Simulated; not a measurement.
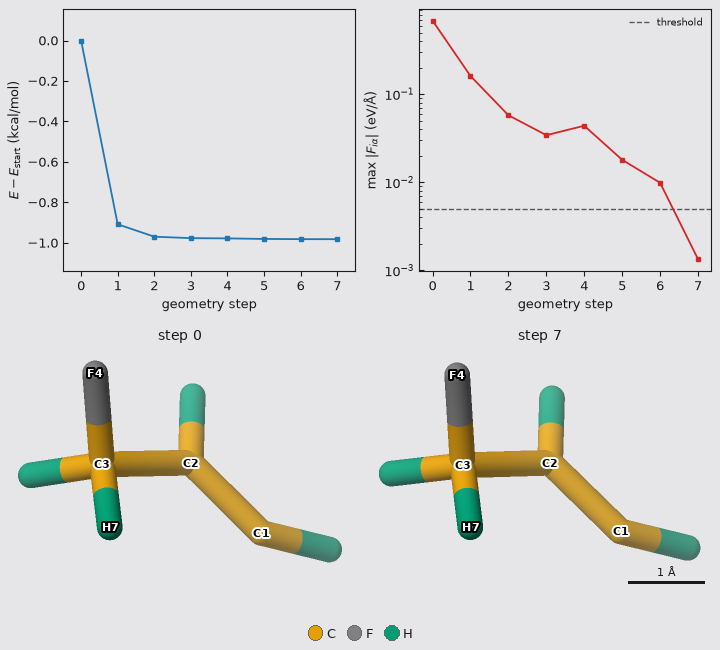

First and last geometry of a relaxation of C3H4F (multiplicity 2), with the history of the run. Style: stick. Shown from a free direction.

The calculation used an electronic-structure code, UKS PBE0-D4/def2-TZVP.

Input file:
```yaml
crystal:
  periodic: [false, false, false]
  atoms:
    - {symbol: C, position_ang: [-0.116012, 1.389473, -0.752711]}
    - {symbol: C, position_ang: [-0.210753, 0.096378, -0.500026]}
    - {symbol: C, position_ang: [0.316537, -0.587137, 0.735367]}
    - {symbol: F, position_ang: [-0.670080, -1.375499, 1.310912]}
    - {symbol: H, position_ang: [-0.378639, 2.094881, -1.551202]}
    - {symbol: H, position_ang: [-0.694525, -0.585619, -1.236464]}
    - {symbol: H, position_ang: [0.674513, 0.160247, 1.476139]}
    - {symbol: H, position_ang: [1.171158, -1.249824, 0.462285]}
basis:
  gaussian: {orbitals: def2-TZVP}
magnetization: {spin_polarized: true, initial_magnetization: 1}
hamiltonian: {xc: pbe0, dispersion: d4}
relax: {f_tol: 0.005, max_steps: 200}
```

### Did the run converge, and what did it change?

It converged. H5 moves most after the best rigid fit: 0.044 Å. By element the largest moves are H 0.044 Å, F 0.037 Å, C 0.026 Å. Some distances before and after: C3–H8 1.115 → 1.095 Å, C2–H6 1.114 → 1.095 Å, C1–H5 1.097 → 1.079 Å, C1–C2 1.321 → 1.304 Å. Over 7 geometry steps the energy falls by 0.98 kcal/mol. Largest force component: 0.68 eV/Å at the start, 0.0013 eV/Å at the end. The run took roughly 40 core-seconds on a shared host.
